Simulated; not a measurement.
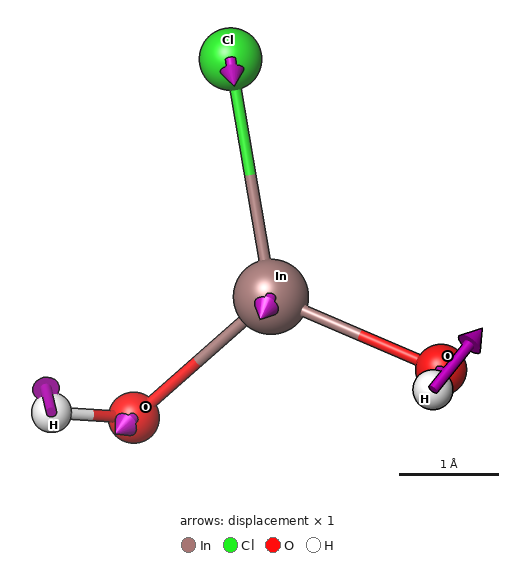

A relaxation of InH2O2Cl. The starting structure is drawn; purple arrows show the displacements, at their true length. The two geometries are superimposed by the best rigid fit.

A ball-and-stick model, seen at a tilt.

The run prepares the start of a later molecular dynamics calculation, from a guessed geometry.

Level of theory: RKS PBE-D4/def2-SVP. Settings: no spin polarisation; force threshold 0.02 eV/Å; at most 40 steps.

> What did the optimiser do to the structure, and how much energy did it gain?

Over 10 accepted moves (11 points after the start) the energy falls by 7.77 kcal/mol. Largest force component: 1.3 eV/Å at the start, 0.0011 eV/Å at the end. The line search rejected the trial step at point 2 of the run, counted from 0. The atom that moves furthest after the best rigid fit is an H atom (0.89 Å). Largest moves by element: H 0.89 Å, O 0.46 Å, In 0.36 Å, Cl 0.33 Å. Near-neighbour distances that change, for instance: Cl–In 2.440 → 2.372 Å, H–O 1.010 → 0.979 Å, In–O 1.990 → 2.006 Å. Among other motions, groups turn about In–O by about 90°, In–O by about 65°.

The PBE-D4/def2-SVP relaxation behind this (6 atoms in its input) needed 17 s (wall time) on 2 threads of AMD EPYC 7R43 (Zen 3), with a peak memory of 0.14 GiB. Launch command: `dft run input.yaml --threads 2 --pin off --max-ram 3072MiB --backend cpu --events-out ev --progress --plain --runs-dir out`. The host was shared with other jobs. The program was a development build.
